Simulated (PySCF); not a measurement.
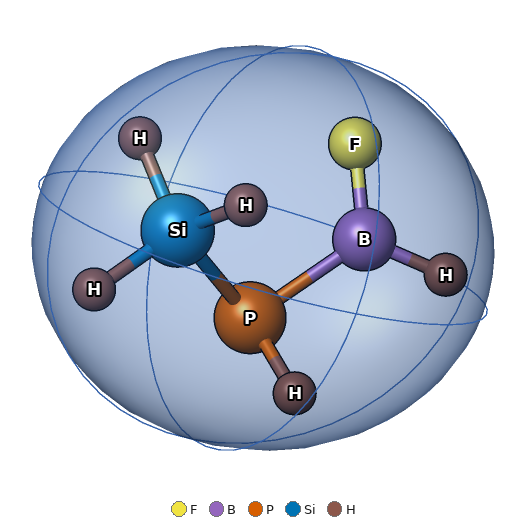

The ellipsoid shows the static dipole polarisability: its half-axes are proportional to the principal values. The computed structure is the end point of a PBE0-D3(BJ)/def2-SVP optimisation. No frequency run is at hand to confirm it as a minimum. Level of theory: B3LYP/def2-SVPD (PySCF 2.14.0).

Question. Give the principal values, the mean and the anisotropy.

Answer. Principal values 60.7, 70.1, 87.1 bohr³; mean 72.6 bohr³ (10.76 Å³); anisotropy 23.1 bohr³, so the longest axis is 1.43 times the shortest.

The TDDFT B3LYP/def2-SVPD run behind this (9 atoms in its input) took 43 s of wall time on one thread (processor not recorded).
